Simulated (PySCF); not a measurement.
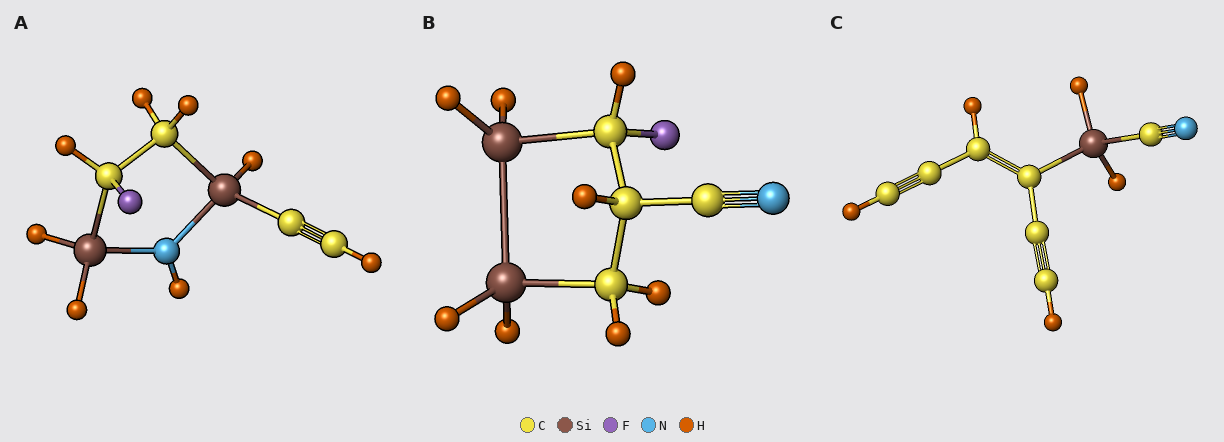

(Drawn from a calculation with PySCF.)

**Match each picture to its SMILES.**
(1) C#C/C=C(\C#C)[SiH2]C#N
(2) C#C[Si@@H]1C[C@H](F)[SiH2]N1
(3) N#C[C@@H]1C[SiH2][SiH2][C@@H]1F

A is (2), B is (3), C is (1).

Run times: 3 timed runs behind this (inputs of 14 to 16 atoms) needed 59 to 68 s of wall time each, on one thread of Arm Neoverse V2. The hosts were shared with other jobs.
